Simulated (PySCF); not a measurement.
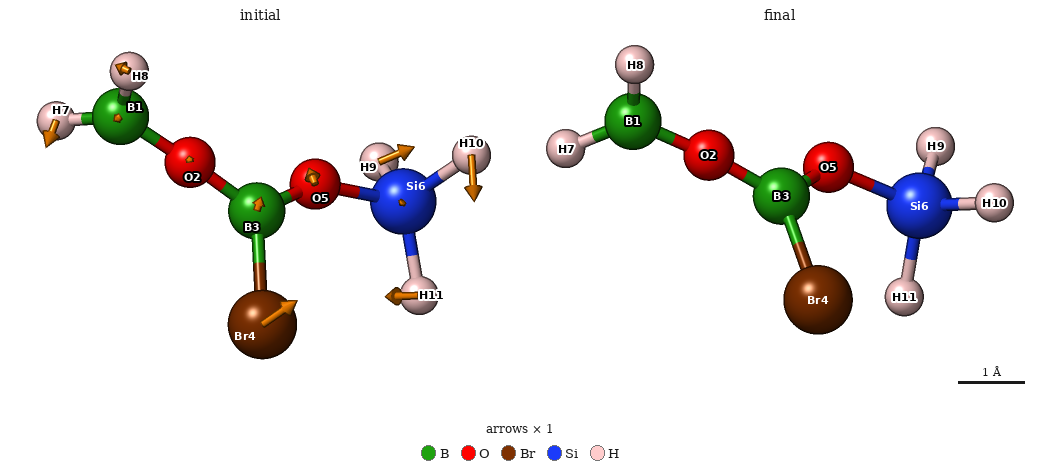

The structure of B$_{2}$SiH$_{5}$O$_{2}$Br before (left) and after (right) a relaxation, at one scale. The orange arrows give the displacements, at their true length.

A ball-and-stick model, seen at a tilt.

The start comes from GFN2-xTB. Its atoms were then displaced at random by about 0.01 Å.

The calculation used PBE0-D3(BJ)/def2-SVP geometry optimisation, gas phase (PySCF 2.14.0, density-fitted response routines). 

Question: Summarise the run.

Answer: After 14 geometry steps the energy has fallen by 5.83 kcal/mol. H10 moves most after the best rigid fit: 0.75 Å. By element the largest moves are H 0.75 Å, Br 0.70 Å, O 0.32 Å, B 0.24 Å, Si 0.09 Å. Some distances before and after: Br4–Si6 3.805 → 3.491 Å, B1–H7 1.153 → 1.210 Å, O5–Si6 1.634 → 1.687 Å, B3–Br4 1.900 → 1.947 Å. Bond angles that change, for instance: B3–O5–Si6 150.5° → 132.5°, O5–Si6–H10 104.1° → 109.7°, H9–Si6–H10 114.5° → 110.5°. Among other motions, groups turn about O5–Si6 by about 40°.

Timing: the PBE0-D3(BJ)/def2-SVP geometry optimisation behind this (11 atoms in its input) took 2.1 min of wall time on one thread of Arm Neoverse V1, with a peak memory of 0.55 GiB. The host was shared with other jobs.
